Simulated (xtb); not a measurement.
**Run report: GaNH2Cl, frequency calculation**

The run: frequency calculation of GaNH2Cl, multiplicity 2. Method and program: GFN2-xTB (xtb 6.7.1 later snapshot).

The geometry was optimised with GFN2-xTB.

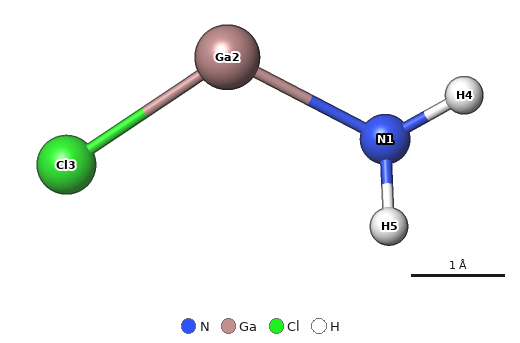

**Figure 1.** The structure as given in the input (ball-and-stick view, seen on its broad side; atoms are numbered from 1 in the order of the input). Sticks mark near contacts. Bond lengths as drawn: Cl–Ga 2.16 Å, Ga–N 1.94 Å and H–N 1.02 Å.

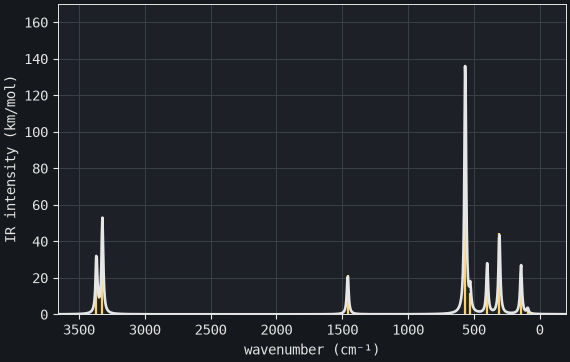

**Figure 2.** Harmonic infrared spectrum, unscaled: sticks (degenerate modes added up, dark ones marked on the axis) with a Lorentzian envelope of 16 cm⁻¹ full width, scaled to the tallest stick. 9 modes from 91 to 3367 cm⁻¹, none imaginary. The strongest line is at 565 cm⁻¹ (136 km/mol). All modes, in cm⁻¹ (km/mol): 91 (2.9), 142 (26), 306 (44), 399 (27), 528 (11.8), 565 (136), 1458 (21), 3322 (51), 3367 (31).

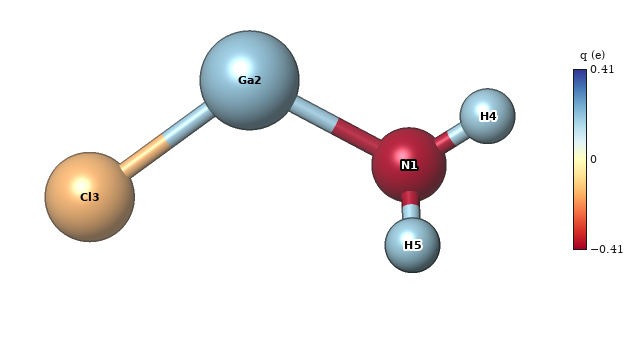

**Figure 3.** Mulliken charges, as the colour of each atom (ball-and-stick view, seen at a tilt; atoms are numbered from 1 in the order of the input). By element: N −0.39, Ga +0.19, Cl −0.16 and H +0.18 e.

These pictures come from the run below.

**The input (geom.xyz)**
```
5

N     -0.66248500     0.49336500    -0.24244900
Ga     0.98060000     0.10603800     0.71362600
Cl     1.31381100    -1.99097200     1.11801800
H     -0.85488500     1.45676000    -0.50300900
H     -0.77704200    -0.06519100    -1.08618500
```

Launch command:
```bash
xtb --uhf 1 --raman --hess --ptb -P 1 -- geom.xyz | tee xtb.out
```

**What the program printed**
```
* xtb version 6.7.1
   ID    Z sym.   atoms
    1    7 N      1
    2   31 Ga     2
    3   17 Cl     3
    4    1 H      4, 5

           -------------------------------------------------
          |                Calculation Setup                |
           -------------------------------------------------

          program call               : xtb --uhf 1 --raman --hess --ptb -P 1 -- geom.xyz
          coordinate file            : geom.xyz
          omp threads                :                     1

           -------------------------------------------------
          |                 G F N 2 - x T B                 |
           -------------------------------------------------

      * Hamiltonian:
        H0-scaling (s, p, d)           1.850000    2.230000    2.230000
        zeta-weighting                 0.500000
      * Dispersion:
        s8                             2.700000
        a1                             0.520000
        a2                             5.000000
        s9                             5.000000
      * Repulsion:
        kExp                           1.500000    1.000000
        rExp                           1.000000
      * Coulomb:
        alpha                          2.000000
        third order                    shell-resolved
        anisotropic                    true
        a3                             3.000000
        a5                             4.000000
        cn-shift                       1.200000
        cn-exp                         4.000000
        max-rad                        5.000000

          ...................................................
          :                      SETUP                      :
          :.................................................:
          :  # basis functions                  26          :
          :  # atomic orbitals                  24          :
          :  # shells                           10          :
          :  # electrons                        17          :
          :  max. iterations                   250          :
          :  Hamiltonian                  GFN2-xTB          :
          :  restarted?                      false          :
          :  GBSA solvation                  false          :
          :  PC potential                    false          :
          :  electronic temp.          300.0000000     K    :
          :  accuracy                    1.0000000          :
          :  -> integral cutoff          0.2500000E+02      :
          :  -> integral neglect         0.1000000E-07      :
          :  -> SCF convergence          0.1000000E-05 Eh   :
          :  -> wf. convergence          0.1000000E-03 e    :
          :  Broyden damping             0.4000000          :
          :  net charge                          0          :
          :  unpaired electrons                  1          :
          ...................................................

 iter      E             dE          RMSdq      gap      omega  full diag
   1     -9.6673262 -0.966733E+01  0.117E+01    4.40       0.0  T
   2     -9.7327066 -0.653804E-01  0.919E+00    5.29       1.0  T
   3     -9.7656160 -0.329094E-01  0.585E+00    5.18       1.0  T
   4     -9.7462850  0.193310E-01  0.260E+00    4.92       1.0  T
   5     -9.7658378 -0.195528E-01  0.329E-01    5.18       1.0  T
   6     -9.7660418 -0.203983E-03  0.183E-01    5.18       1.0  T
   7     -9.7660430 -0.117544E-05  0.125E-01    5.18       1.0  T
   8     -9.7660583 -0.152803E-04  0.630E-02    5.18       1.0  T
   9     -9.7660631 -0.487708E-05  0.521E-02    5.17       1.0  T
  10     -9.7660619  0.118696E-05  0.371E-02    5.17       1.2  T
  11     -9.7660648 -0.283071E-05  0.122E-02    5.17       3.7  T
  12     -9.7660649 -0.769080E-07  0.472E-03    5.17       9.5  T
  13     -9.7660649 -0.112824E-07  0.145E-03    5.17      30.9  T
  14     -9.7660649 -0.153028E-09  0.163E-03    5.17      27.5  T
  15     -9.7660649 -0.159152E-08  0.158E-04    5.17     283.7  T
  16     -9.7660649  0.904521E-11  0.106E-04    5.17     422.0  T

   *** convergence criteria satisfied after 16 iterations ***

         #    Occupation            Energy/Eh            Energy/eV
      -------------------------------------------------------------
         1        2.0000           -1.0464471             -28.4753
       ...           ...                  ...                  ...
         3        2.0000           -0.5340196             -14.5314
         4        2.0000           -0.5149740             -14.0132
         5        2.0000           -0.4489843             -12.2175
         6        2.0000           -0.4329297             -11.7806
         7        2.0000           -0.4308434             -11.7238
         8        2.0000           -0.4108868             -11.1808
         9        1.0000           -0.3559694              -9.6864 (HOMO)
        10                         -0.1658148              -4.5121 (LUMO)
        11                         -0.0978774              -2.6634
        12                         -0.0619498              -1.6857
        13                         -0.0022309              -0.0607
        14                          0.0228853               0.6227
       ...                                ...                  ...
        24                          1.0966265              29.8407
      -------------------------------------------------------------
                  HL-Gap            0.1901545 Eh            5.1744 eV
             Fermi-level           -0.3221601 Eh           -8.7664 eV

 SCC (total)                   0 d,  0 h,  0 min,  0.004 sec
 SCC setup                      ...        0 min,  0.000 sec (  1.577%)
 Dispersion                     ...        0 min,  0.000 sec (  0.547%)
 classical contributions        ...        0 min,  0.000 sec (  0.124%)
 integral evaluation            ...        0 min,  0.001 sec ( 16.568%)
 iterations                     ...        0 min,  0.002 sec ( 62.427%)
 molecular gradient             ...        0 min,  0.001 sec ( 16.994%)
 printout                       ...        0 min,  0.000 sec (  1.417%)

         :::::::::::::::::::::::::::::::::::::::::::::::::::::
         ::                     SUMMARY                     ::
         :::::::::::::::::::::::::::::::::::::::::::::::::::::
         :: total energy              -9.725376958363 Eh    ::
         :: gradient norm              0.000009259743 Eh/a0 ::
         :: HOMO-LUMO gap              5.174367588180 eV    ::
         ::.................................................::
         :: SCC energy                -9.766064874348 Eh    ::
         :: -> isotropic ES            0.020825485076 Eh    ::
         :: -> anisotropic ES          0.001332421711 Eh    ::
         :: -> anisotropic XC          0.002565477698 Eh    ::
         :: -> dispersion             -0.002206745218 Eh    ::
         :: repulsion energy           0.040687915985 Eh    ::
         :: add. restraining           0.000000000000 Eh    ::
         :: total charge               0.000000000000 e     ::
         :::::::::::::::::::::::::::::::::::::::::::::::::::::

           -------------------------------------------------
          |                Numerical Hessian                |
           -------------------------------------------------
step length          :   0.00500
SCC accuracy         :   0.30000
Hessian scale factor :   1.00000
frozen atoms in %    :   0.00000    0
RMS gradient         :   0.00001
estimated CPU  time      0.00 min
Hessian matrix computed using GFN2-xTB.

           -------------------------------------------------
          |                      P T B                      |
           -------------------------------------------------

                              @@@ @

Calculating vibrational intensities using PTB ...
estimated CPU  time      0.01 min
... done.

writing file <hessian>, containing the non-mass-weighted Hessian matrix in atomic units (Eₕ/Bohr²).

 projected vibrational frequencies (cm⁻¹)
eigval :       -0.00    -0.00     0.00     0.00     0.00     0.00
eigval :       91.48   141.84   306.41   398.83   527.60   565.46
eigval :     1458.25  3321.60  3366.67
           -------------------------------------------------
          |                Property Printout                |
           -------------------------------------------------

    * Orbital Energies and Occupations

         #    Occupation            Energy/Eh            Energy/eV
      -------------------------------------------------------------
         1        2.0000           -1.0464471             -28.4753
         2        2.0000           -0.6016249             -16.3710
         3        2.0000           -0.5340190             -14.5314
         4        2.0000           -0.5149746             -14.0132
         5        2.0000           -0.4489845             -12.2175
         6        2.0000           -0.4329297             -11.7806
         7        2.0000           -0.4308434             -11.7238
         8        2.0000           -0.4108875             -11.1808
         9        1.0000           -0.3559692              -9.6864 (HOMO)
        10                         -0.1658144              -4.5120 (LUMO)
        11                         -0.0978770              -2.6634
        12                         -0.0619495              -1.6857
        13                         -0.0022307              -0.0607
        14                          0.0228854               0.6227
        15                          0.0309906               0.8433
        16                          0.0329824               0.8975
        17                          0.0363135               0.9881
        18                          0.0396735               1.0796
        19                          0.0644533               1.7539
        20                          0.0704645               1.9174
       ...                                ...                  ...
        24                          1.0966268              29.8407
      -------------------------------------------------------------
                  HL-Gap            0.1901548 Eh            5.1744 eV
             Fermi-level           -0.3221601 Eh           -8.7664 eV

     #   Z          covCN         q      C6AA      α(0)
     1   7          2.518    -0.394    30.242     8.167
     2  31          1.589     0.195   219.621    33.614
     3  17          0.790    -0.156   103.905    15.593
Molecule has no symmetry elements
It seems to be the C1 point group
     4   1          0.860     0.179     1.217     1.728
     5   1          0.860     0.176     1.239     1.743

 Mol. C6AA /au·bohr⁶  :       1038.885050
 Mol. C8AA /au·bohr⁸  :      63930.929743
 Mol. α(0) /au        :         60.845116

Wiberg/Mayer (AO) data.
largest (>0.10) Wiberg bond orders for each atom

 ---------------------------------------------------------------------------
     #   Z sym  total        # sym  WBO       # sym  WBO       # sym  WBO
 ---------------------------------------------------------------------------
     1   7      3.125 --     2      1.123     4      0.926     5      0.920
                             3      0.155
     2  31      2.417 --     3      1.211     1      1.123
     3  17      1.372 --     2      1.211     1      0.155
     4   1      0.968 --     1      0.926
     5   1      0.969 --     1      0.920
 ---------------------------------------------------------------------------

Topologies differ in total number of bonds
Writing topology from bond orders to xtbtopo.mol

molecular dipole:
                 x           y           z       tot (Debye)
 q only:       -0.082       0.732      -0.418
   full:        0.046       1.106      -0.546       3.137
molecular quadrupole (traceless):
                xx          xy          yy          xz          yz          zz
 q only:        0.289       1.836      -1.389       0.370       1.556       1.100
  q+dip:       -0.006       2.932      -1.607       1.406       1.978       1.613
   full:       -0.329       3.664      -2.601       0.220       2.987       2.930

           -------------------------------------------------
          |               Frequency Printout                |
           -------------------------------------------------
 projected vibrational frequencies (cm⁻¹)
eigval :       -0.00    -0.00     0.00     0.00     0.00     0.00
eigval :       91.48   141.84   306.41   398.83   527.60   565.46
eigval :     1458.25  3321.60  3366.67
 reduced masses (amu)
    1:      9.61    2:     30.63    3:     25.18    4:     25.02    5:     18.13    6:      4.48
    7:      5.82    8:      1.06    9:     27.97   10:      7.72   11:      1.12   12:      1.19
   13:      1.09   14:      1.06   15:      1.08
 IR intensities (km·mol⁻¹)
    1:      1.03    2:      0.93    3:      1.28    4:      1.10    5:      0.27    6:      1.62
    7:      2.90    8:     26.39    9:     44.38   10:     26.81   11:     11.78   12:    136.00
   13:     21.46   14:     51.17   15:     31.47
 Raman intensities (Ä⁴*amu⁻¹)
    1:      1.60    2:      0.10    3:      0.77    4:      1.09    5:      0.57    6:      0.93
    7:      3.85    8:      3.16    9:     24.95   10:     25.84   11:      2.42   12:     22.38
   13:     25.34   14:    292.03   15:    119.21
 output can be read by thermo (or use thermo option).
 writing <g98.out> molden fake output.
 recommended (thermochemical) frequency scaling factor: 1.0
           -------------------------------------------------
          |             Thermodynamic Functions             |
           -------------------------------------------------

c1  symmetry found (for desy threshold:  0.10E+00) used in thermo

          ...................................................
          :                      SETUP                      :
          :.................................................:
          :  # frequencies                           9      :
          :  # imaginary freq.                       0      :
          :  linear?                             false      :
          :  only rotor calc.                    false      :
          :  symmetry                               c1      :
          :  rotational number                       1      :
          :  scaling factor                  1.0000000      :
          :  rotor cutoff                   50.0000000 cm⁻¹ :
          :  imag. cutoff                  -20.0000000 cm⁻¹ :
          :.................................................:

    mode    ω/cm⁻¹     T·S(HO)/kcal·mol⁻¹    T·S(FR)/kcal·mol⁻¹   T·S(vib)
   ------------------------------------------------------------------------
       1     91.48    -1.08174 ( 91.81%)    -0.87716 (  8.19%)    -1.06497
       2    141.84    -0.82853 ( 98.48%)    -0.74739 (  1.52%)    -0.82730
   ------------------------------------------------------------------------

   temp. (K)  partition function   enthalpy   heat capacity  entropy
                                   cal/mol     cal/K/mol   cal/K/mol   J/K/mol
 298.15  VIB   9.96                 1582.397      9.289      9.815
         ROT  0.762E+05              888.727      2.981     25.319
         INT  0.759E+06             2471.124     12.270     35.134
         TR   0.408E+26             1481.212      4.968     40.291
         TOT                        3952.3368    17.2379    75.4253   315.5793

       T/K    H(0)-H(T)+PV         H(T)/Eh          T*S/Eh         G(T)/Eh
   ------------------------------------------------------------------------
    298.15    0.629845E-02    0.294860E-01    0.358370E-01   -0.635102E-02
   ------------------------------------------------------------------------

         :::::::::::::::::::::::::::::::::::::::::::::::::::::
         ::                  THERMODYNAMIC                  ::
         :::::::::::::::::::::::::::::::::::::::::::::::::::::
         :: total free energy          -9.731727976153 Eh   ::
         ::.................................................::
         :: total energy               -9.725376958387 Eh   ::
         :: zero point energy           0.023187504870 Eh   ::
         :: G(RRHO) w/o ZPVE           -0.029538522636 Eh   ::
         :: G(RRHO) contrib.           -0.006351017766 Eh   ::
         :::::::::::::::::::::::::::::::::::::::::::::::::::::

           -------------------------------------------------
          | TOTAL ENERGY               -9.725376958387 Eh   |
          | TOTAL ENTHALPY             -9.695891003961 Eh   |
          | TOTAL FREE ENERGY          -9.731727976153 Eh   |
          | GRADIENT NORM               0.000009414797 Eh/α |
          | HOMO-LUMO GAP               5.174375960419 eV   |
           -------------------------------------------------

------------------------------------------------------------------------
------------------------------------------------------------------------
 total:
 *  cpu-time:     0 d,  0 h,  0 min,  0.373 sec
 * ratio c/w:     1.000 speedup
 SCF:
 *  cpu-time:     0 d,  0 h,  0 min,  0.004 sec
 * ratio c/w:     1.000 speedup
 analytical hessian:
 *  cpu-time:     0 d,  0 h,  0 min,  0.361 sec
 * ratio c/w:     1.000 speedup
```

**File vibspectrum**
```
$vibrational spectrum
#  mode     symmetry     wave number   IR intensity   Raman activity   Raman scatt. cross-section   selection rules
#                           (cm⁻¹)      (km*mol⁻¹)      (Å⁴*amu⁻¹)             (Å²*sr⁻¹)              IR     RAMAN
     1                      -0.00         0.00000         0.00000             0.00000E+00              -       -
     2                      -0.00         0.00000         0.00000             0.00000E+00              -       -
     3                       0.00         0.00000         0.00000             0.00000E+00              -       -
     4                       0.00         0.00000         0.00000             0.00000E+00              -       -
     5                       0.00         0.00000         0.00000             0.00000E+00              -       -
     6                       0.00         0.00000         0.00000             0.00000E+00              -       -
     7        a             91.48         2.90101         3.84777             0.96335E-13             YES     YES
     8        a            141.84        26.38850         3.15961             0.36357E-13             YES     YES
     9        a            306.41        44.37962        24.94644             0.82432E-13             YES     YES
    10        a            398.83        26.80682        25.84206             0.58166E-13             YES     YES
    11        a            527.60        11.78361         2.41693             0.37089E-14             YES     YES
    12        a            565.46       136.00312        22.37555             0.31336E-13             YES     YES
    13        a           1458.25        21.45958        25.33802             0.10604E-13             YES     YES
    14        a           3321.60        51.16849       292.03008             0.34605E-13             YES     YES
    15        a           3366.67        31.47126       119.20680             0.13781E-13             YES     YES
$end
```

**Standard error**
```
normal termination of xtb
```

**Results in brief**

- outcome: converged
- electrons treated: 17
- total energy: −9.725377 hartree
- dispersion energy: −0.002207 hartree
- basis functions: 26
- zero-point energy: 0.023188 hartree
- dipole moment: 3.14 D
- wavenumbers, lowest and highest: 91 and 3367 cm⁻¹
- hardware: 1 thread of Arm Neoverse V1, 24 GiB of memory available, shared host
- peak memory: 0.073 GiB

**Notes**

The record of the run, not the program, notes: no spin polarisation: high-spin states lie too high.
